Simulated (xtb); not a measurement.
**C3H4O (SMILES [CH2]C([CH2])=O): GFN2-xTB**

Aim: the electronic atomisation energy of C3H4O at GFN2-xTB, from 4 runs. 

Program for the calculation: xtb 6.7.1.

8 further runs of the same task are left out: 8 set aside as unsound or not needed.

## (1) The structure to begin with

C3H4O: 8 atoms, total charge 0, spin state triplet. As SMILES, `[CH2]C([CH2])=O`. The coordinates come from a GFN2-xTB relaxation.

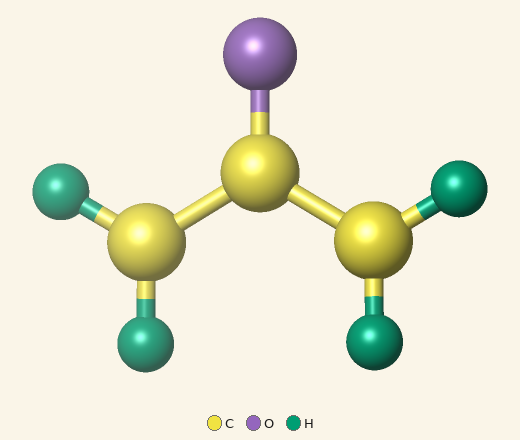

Viewed from a chosen angle; carbon yellow, oxygen purple, hydrogen teal.

## (2) Energy and forces at GFN2-xTB

detailed.inp reads:

```
$chrg 0
$spin 2
$end
```

coord reads:

```
$coord angs
    -0.1216700     1.2414500     0.0929400  C
    -0.1834600    -0.0682000    -0.4840000  C
     0.2646100    -1.1875000     0.2895100  C
    -0.6204600    -0.2319700    -1.6455900  O
     0.2135900     1.3967000     1.1012600  H
    -0.4320800     2.0856400    -0.4939400  H
     0.6786900    -1.0636500     1.2728800  H
     0.2007800    -2.1724700    -0.1330700  H
$end
```

The run is started by

```sh
xtb coord --json --grad --gfn 2 -I detailed.inp | tee out.txt
```

The log of the run:

```text
* xtb version 6.7.1
[...]
          :  # basis functions                  20          :
[...]
          :  # electrons                        22          :
[...]
          :  Hamiltonian                  GFN2-xTB          :
[...]
          :  net charge                          0          :
          :  unpaired electrons                  2          :
[...]
   *** convergence criteria satisfied after 10 iterations ***
[...]
         ::                     SUMMARY                     ::
         :::::::::::::::::::::::::::::::::::::::::::::::::::::
         :: total energy             -12.352614776401 Eh    ::
         :: gradient norm              0.000865511947 Eh/a0 ::
         :: HOMO-LUMO gap              4.916777128975 eV    ::
         ::.................................................::
         :: SCC energy               -12.505669367006 Eh    ::
         :: -> isotropic ES            0.024430031868 Eh    ::
         :: -> anisotropic ES          0.000803211752 Eh    ::
         :: -> anisotropic XC          0.007060040737 Eh    ::
         :: -> dispersion             -0.003207729110 Eh    ::
         :: repulsion energy           0.153054590605 Eh    ::
         :: add. restraining           0.000000000000 Eh    ::
         :: total charge              -0.000000000000 e     ::
         :::::::::::::::::::::::::::::::::::::::::::::::::::::
[...]
        12        1.0000           -0.3652092              -9.9378 (HOMO)
        13                         -0.1845209              -5.0211 (LUMO)
[...]
     #   Z          covCN         q      C6AA      α(0)
     1   6 C        2.840    -0.088    30.207     9.007
     2   6 C        2.814     0.221    23.348     7.917
     3   6 C        2.840    -0.088    30.207     9.007
     4   8 O        0.859    -0.349    20.678     6.097
     5   1 H        0.926     0.067     2.113     2.273
     6   1 H        0.926     0.085     1.931     2.173
     7   1 H        0.926     0.067     2.114     2.274
     8   1 H        0.926     0.085     1.931     2.173
[...]
     #   Z sym  total        # sym  WBO       # sym  WBO       # sym  WBO
 ---------------------------------------------------------------------------
     1   6 C    3.381 --     2 C    1.199     5 H    0.981     6 H    0.978
                             4 O    0.144
     2   6 C    3.958 --     4 O    1.557     1 C    1.199     3 C    1.199
     3   6 C    3.381 --     2 C    1.199     7 H    0.981     8 H    0.978
                             4 O    0.144
     4   8 O    1.868 --     2 C    1.557     3 C    0.144     1 C    0.144
     5   1 H    0.995 --     1 C    0.981
     6   1 H    0.993 --     1 C    0.978
     7   1 H    0.995 --     3 C    0.981
     8   1 H    0.993 --     3 C    0.978
 ---------------------------------------------------------------------------
[...]
molecular dipole:
                 x           y           z       tot (Debye)
 q only:        0.385       0.144       1.020
   full:        0.459       0.172       1.216       3.332
molecular quadrupole (traceless):
[...]
          | TOTAL ENERGY              -12.352614776401 Eh   |
          | GRADIENT NORM               0.000865511947 Eh/α |
          | HOMO-LUMO GAP               4.916777128975 eV   |
           -------------------------------------------------
[...]
```

Standard error:

```text
normal termination of xtb
```

Run time: 0.03 s. Hardware: 1 thread of Intel Xeon Platinum 8488C (Sapphire Rapids), shared host.

## (3) The C atom: a single-point energy at GFN2-xTB

input.inp reads:

```
$chrg 0
$spin 2
$end
```

geom.xyz reads:

```xyz
1

C      0.00000     0.00000     0.00000
```

Run the same way, it converges to -1.79330 Eh (log not shown).

## (4) The H atom: the energy at GFN2-xTB

start.xyz reads:

```xyz
1
start
H      0.00000000     0.00000000     0.00000000
```

Run the same way, it converges to -0.39348 Eh (log not shown).

## (5) The O atom: the energy at GFN2-xTB

in.coord reads:

```
$coord angs
     0.0000000     0.0000000     0.0000000  O
$end
```

Run the same way, it converges to -3.76761 Eh (log not shown).

## (6) Outcome

At GFN2-xTB:

| quantity | value |
| --- | --- |
| molecule: total energy | -12.35261 Eh |
| molecule: dipole moment | 3.33 D |
| molecule: HOMO energy (partly filled) | -9.94 eV |
| molecule: LUMO energy | -5.02 eV |
| molecule: dispersion energy | -8.42 kJ/mol |
| molecule: largest force on an atom | 0.023 eV/Å |
| molecule: mean polarisability (D4 model) | 40.9 bohr³ |
| C atom: total energy | -1.79330 Eh |
| C atom: dipole moment | 0.00 D |
| C atom: HOMO energy (partly filled) | -12.88 eV |
| C atom: LUMO energy | -12.88 eV |
| C atom: mean polarisability (D4 model) | 12.3 bohr³ |
| H atom: total energy | -0.39348 Eh |
| H atom: dipole moment | 0.00 D |
| H atom: HOMO energy (partly filled) | -10.71 eV |
| H atom: mean polarisability (D4 model) | 5.0 bohr³ |
| O atom: total energy | -3.76761 Eh |
| O atom: dipole moment | 0.00 D |
| O atom: HOMO energy (partly filled) | -15.50 eV |
| O atom: mean polarisability (D4 model) | 5.2 bohr³ |
| electronic atomisation energy | 44.387 eV |

**Reading.** The method runs without spin polarisation, so open shells lack the exchange term that lowers high spin: such energies come out too high. Taking the molecule apart into free atoms costs 44.39 eV (4283 kJ/mol), before zero-point energy and without spin-orbit coupling. Tight-binding and semi-empirical models aren't fitted to free atoms, so this value can be far from the true one.
